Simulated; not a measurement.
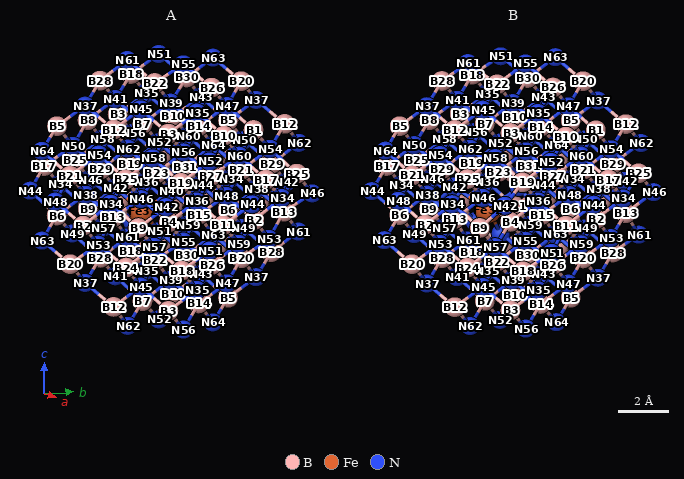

Two geometries of a defect cell of composition B31FeN32 (cell charge −1), drawn at one scale. One is the start of a relaxation, the other its converged end. A ball-and-stick model of the atoms within 5.8 Å of the atom that moves most (axes of the cell of the calculation (origin shifted)), seen slightly off an axis.

Level of theory: DFT, PBEsol, PAW, plane waves. Settings: plane-wave cutoff 420 eV; k-point mesh 1 × 1 × 1; mesh shifted by (0.25, 0.25, 0.25); no spin polarisation; atoms relaxed in a fixed cell; force threshold 0.03 eV/Å; at most 80 steps.

> Which one is relaxed?

Structure B is the relaxed one. An N atom moves most: 0.34 Å along [1 1 1]. By element the largest moves are N 0.34 Å, Fe 0.17 Å, B 0.07 Å. The lattice vectors keep their values. Near-neighbour distances that change, for instance: Fe–N 1.552 → 1.799 Å, Fe–N 1.583 → 1.799 Å, Fe–N 1.608 → 1.799 Å, Fe–N 1.569 → 1.736 Å. Among the angles between lasting bonds that change: N–B–N 111.6° → 99.1°, N–B–N 111.0° → 99.1°, B–N–Fe 110.2° → 98.4°. After 9 geometry steps the energy has fallen by 5.366 eV per cell of the calculation. The largest force component goes from 7.5 to 0.024 eV/Å.

Limits of the set-up: the periodic images lie only 7.2 Å apart, so the values are limited by the cell's size; an element that often carries a moment was run without spin polarisation; the cell is charged, on a uniform background, and energies carry no finite-size correction.

Run time: the PBEsol relaxation behind this (64 atoms in its input) took 30 s on 7 threads of Arm Neoverse V2. Launch command: `dft run in.yaml --threads 7 --pin off --max-ram 13300MiB --runs-dir r --events-out ev --progress --plain`. The host was shared, so the time is rough. The program was a development build.
